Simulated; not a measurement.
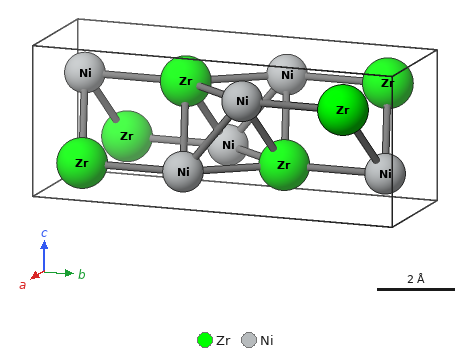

*The structure as given in the input (ball-and-stick view of the cell 2 times as large as that of the calculation, set on its symmetry axes, seen slightly off an axis).*

Single-point calculation of ZrNi

System: ZrNi (4 atoms in the cell).
Method: DFT LDA, scalar-relativistic, plane waves, PAW, no spin polarisation.

It belongs to a series of runs on one base structure; here: no spin polarisation.

The input:
```yaml
crystal:
  lattice:
    - [1.6474970082, -5.0090786481, 0.0]
    - [1.6474970082, 5.0090786481, 0.0]
    - [0.0, 0.0, 4.0344421264]
  atoms:
    - { symbol: Zr, position: [0.8629587985, 0.1370412015, 0.25] }
    - { symbol: Zr, position: [0.1370412015, 0.8629587985, 0.75] }
    - { symbol: Ni, position: [0.5822357356, 0.4177642644, 0.25] }
    - { symbol: Ni, position: [0.4177642644, 0.5822357356, 0.75] }
basis:
  ecutwfc: 420
  ecutrho_ratio: 4
kpoints:
  mp_grid: { grid: [10, 10, 10] }
hamiltonian:
  xc: lda
scf:
  occupations: { method: gaussian, width: 0.05 }
output:
  forces: true
  stress: true
  eigenvalues: true
```

Hardware: 4 threads of Arm Neoverse V2, 24 GiB of memory available, shared host.

Launched with:
```bash
dft run input.yaml --threads 4 --pin off --max-ram 9216MiB --backend cpu --events-out ev --progress --plain --runs-dir out
```

Log:
```
Engine: dft, aarch64-unknown-linux-gnu
Pseudopotentials: kind: paw
Pseudopotential: Zr, paw, valence charge 12, recommended cutoff 420 eV (normal), Zr.paw
Pseudopotential: Ni, paw, valence charge 18, recommended cutoff 420 eV (normal), Ni.paw
Functional definition: SPW92
  exchange = slater_x
  correlation = pw_c
Crystal: 4 atoms, lattice volume = 66.588 Å³
Basis set: ecut = 420 eV, 1301 PW (Γ)
Bands: 36, of which v1, the nominal top of the filled ones, is band 30 counted from 1 (29 counted from 0)
Symmetry: 8 space group operations
Space group: Cmcm (ITA 63), of the structure as read, at distance tolerance 4.1e-5 Å
k-points: 186 of 1000
Non-local potential: Zr, projectors of the file, l = 0: 3, l = 1: 2, l = 2: 2, l = 3: 2
Non-local potential: Ni, projectors of the file, l = 0: 3, l = 1: 2, l = 2: 3, l = 3: 1
PAW form: soft (Blöchl's): semilocal exchange-correlation on the pseudo side does not see the compensation charge
PAW frozen core: Zr, regenerated for the run's functional, and the local potential with it (the file was generated under x = pbe(κ = 0.804, μ = 0.2195149727645171), c = pbe(β = 0.06672455060314922))
PAW frozen core: Ni, regenerated for the run's functional, and the local potential with it (the file was generated under x = pbe(κ = 0.804, μ = 0.2195149727645171), c = pbe(β = 0.06672455060314922))
PAW one-centre angular grid: Zr, 590 points (default); XC on 64 Gauss nodes
PAW one-centre angular grid: Ni, 590 points (default); XC on 64 Gauss nodes
Initial density: superposition of atomic densities (neutral atoms: chi_scale 0, normalization atom), corrected by the library's trained network
Initial wavefunctions: pseudopotential atomic-orbital guess
Functional: x = slater, c = lda
SCF iter   1: F=—  HF=-19703.577190 eV  |F-HF|=—  |Δ(HF+E_count)|=         —  Δρ=1.77e-2  dr2=9.89e-2  ethr=1.77e-3  ⟨swp⟩=5.1  Hψ=21435  notcnv=0
preconditioner: auto → Kerker (q_TF=auto, 2.681 Å⁻¹)  [metal: Δε(μ)=0.013 eV  Ē_g=11.362 eV  σ=0.050 eV  W_gap=0.15  n_scr=26 (ndim 8)  ℏωp=28.8 eV  f_vac=0.000  D(μ)=1.39/eV (n_scr^D=4)]
SCF iter   2: F=—  HF=-19703.562495 eV  |F-HF|=—  |Δ(HF+E_count)|=   1.47e-2  Δρ=4.96e-3  dr2=1.02e-2  ethr=1.65e-4  ⟨swp⟩=2.6  Hψ=12313  notcnv=0  defer=265
SCF iter   3: F=—  HF=-19703.560318 eV  |F-HF|=—  |Δ(HF+E_count)|=   2.18e-3  Δρ=1.77e-3  dr2=2.38e-3  ethr=1.69e-5  ⟨swp⟩=1.3  Hψ=7589  notcnv=0  defer=265
SCF iter   4: F=—  HF=-19703.559692 eV  |F-HF|=—  |Δ(HF+E_count)|=   6.26e-4  Δρ=4.21e-4  dr2=1.56e-4  ethr=3.97e-6  ⟨swp⟩=2.2  Hψ=9353  notcnv=0  defer=265
SCF iter   5: F=—  HF=-19703.559665 eV  |F-HF|=—  |Δ(HF+E_count)|=   2.64e-5  Δρ=6.44e-5  dr2=2.23e-6  ethr=2.61e-7  ⟨swp⟩=2.0  Hψ=8420  notcnv=0  defer=265
SCF iter   6: F=—  HF=-19703.559665 eV  |F-HF|=—  |Δ(HF+E_count)|=   8.87e-8  Δρ=4.43e-5  dr2=1.14e-6  ethr=3.72e-9  ⟨swp⟩=2.0  Hψ=12000  notcnv=0  defer=265
SCF iter   7: F=-19703.559665 eV  HF=-19703.559665 eV  |F-HF|=5.32e-8  |Δ(HF+E_count)|=   5.91e-8  Δρ=9.21e-6  dr2=3.83e-8  ethr=1.67e-10  ⟨swp⟩=6.5  Hψ=27841  notcnv=0
SCF 1 converged in 7 iterations: F = -19703.559665 eV  dr2 = 3.83e-8
  greatest PAW one-centre occupation: 1.001 electrons in one spin orbital (limit 2), on the Ni atom at site 3 (counted from 0), in its partial waves of l = 1
SCF converged after 7 iterations
Free energy (F): -19703.559665 eV
Harris-Foulkes:  -19703.559665 eV  (|F-HF|=5.32e-8)
Internal energy: -19703.557669 eV  (E = F + TS)
E sigma→0 (E₀):  -19703.558667 eV
Entropy (-TS):   -0.001996 eV (-0.499 meV/atom)
Fermi energy:    15.474084 eV
--- Per-component energies (eV) ---
  E_band       = -827.769179
  E_kinetic    = 1236.024750
  E_local      = -9893.702250  (includes V_loc(G=0)·N_el)
  E_nonlocal   = 1439.341645
  E_hartree    = 4103.338542
  E_xc         = -491.649600
  E_vxc        = -602.192482  (∫ρ·V_xc dr)
  E_paw        = -8821.711616  (= ΣΔE_a)
  E_vpaw       = -1213.926952  (= ΣTr[D̂ρ^β])
  E_aug_tail   = 0.000942  (compensation charges beyond the density's cutoff)
  E_ewald      = -7276.809126
  E_core_change = 1.609043  (= ΣΔE_core)
  E_smearing   = -0.001996  (= −TS)
  E_closure    = -0.000000  (closes the sum)
  Σ components = -19703.559665   (vs F -19703.559665, Δ=0.00e0)
--- Forces (eV/Å), atoms counted from 1 ---
  atom   1  Zr    -0.00000000    -0.00200200    -0.00000000
  atom   2  Zr     0.00000000     0.00200200     0.00000000
  atom   3  Ni    -0.00000000    -0.00065204    -0.00000000
  atom   4  Ni     0.00000000     0.00065204     0.00000000
  max |Σ_I F_I| component: 1.08e-19 eV/Å
--- Stress (GPa, compression-positive) ---
       -8.274030      -0.000000       0.000000
       -0.000000      -8.280199      -0.000000
        0.000000      -0.000000      -8.269438
  P = ⅓ Tr σ = -8.2746 GPa (-82.746 kbar)
--- Band table (eV; the first three rows and the last of 186) ---
  k-point 0: bands = ["-87.1773", "-87.1710", "-48.0585", "-48.0179", "-47.9903", "-47.9837", "-47.9692", "-47.9442", "-33.2196", "-33.1575", "-11.4559", "-11.3962", "-11.1675", "-11.1269", "-11.0742", "-11.0693", "8.4181", "11.3104", "11.7264", "11.9709", "12.0401", "12.6075", "13.2167", "13.2403", "13.5182", "13.6595", "13.7590", "13.9481", "15.4901", "15.9592", "16.0101", "16.5685", "17.6427", "17.7968", "18.2704", "18.8557"]
  k-point 1: bands = ["-87.1771", "-87.1711", "-48.0579", "-48.0196", "-47.9902", "-47.9838", "-47.9679", "-47.9445", "-33.2177", "-33.1586", "-11.4463", "-11.3976", "-11.1801", "-11.1258", "-11.0782", "-11.0757", "8.5408", "11.3420", "11.6862", "12.0251", "12.2086", "12.6476", "13.1085", "13.4056", "13.4668", "13.6604", "13.7415", "13.8213", "15.5817", "15.7805", "15.9954", "16.4920", "17.4765", "17.6264", "18.1290", "18.9191"]
  k-point 2: bands = ["-87.1767", "-87.1716", "-48.0560", "-48.0242", "-47.9897", "-47.9843", "-47.9645", "-47.9454", "-33.2124", "-33.1621", "-11.4187", "-11.3998", "-11.2141", "-11.1226", "-11.1041", "-11.0800", "8.8977", "11.4003", "11.6987", "12.1721", "12.5560", "12.7633", "13.0530", "13.2306", "13.6118", "13.6574", "13.6882", "13.6939", "15.2825", "15.7407", "15.9272", "16.2810", "16.9353", "17.5281", "17.9060", "18.8238"]
  k-point 185: bands = ["-87.1741", "-87.1741", "-48.0431", "-48.0431", "-47.9870", "-47.9870", "-47.9523", "-47.9523", "-33.1842", "-33.1842", "-11.5107", "-11.5107", "-11.1044", "-11.1044", "-11.1023", "-11.1023", "11.4254", "11.4254", "12.2316", "12.2316", "12.7511", "12.7511", "12.9897", "12.9897", "13.0988", "13.0988", "13.6726", "13.6726", "14.4396", "14.4396", "16.3370", "16.3370", "17.3378", "17.3378", "17.8359", "17.8359"]
```

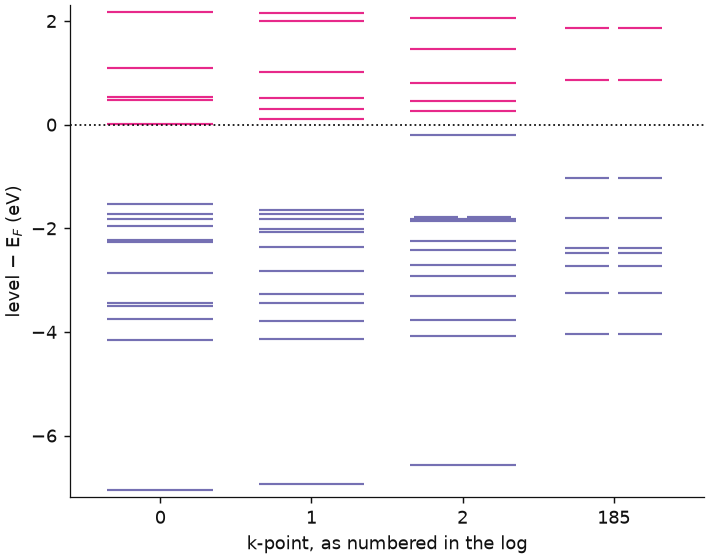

*Kohn–Sham levels near the Fermi level (dotted) at the few k-points that the log prints; levels within 0.02 eV of each other stand side by side.*

The system is metallic on the full mesh.

Key numbers:

```csv
quantity,value
outcome,converged
space group (tolerance 0.01 Å),Cmcm (63)
electrons treated,60
free energy,−19703.5597 eV
Fermi energy,15.474 eV
gap on the k-point mesh,none (metallic)
pressure,−8.27 GPa
largest force (length of the vector),0.002 eV/Å
wall time,5.2 s (CPU time 20 s)
peak memory,0.59 GiB
```

Notes:

The run has no spin polarisation, so a magnetic state may lie lower. The cell is under a tension of 8.3 GPa at this level, so it is not at its equilibrium volume.
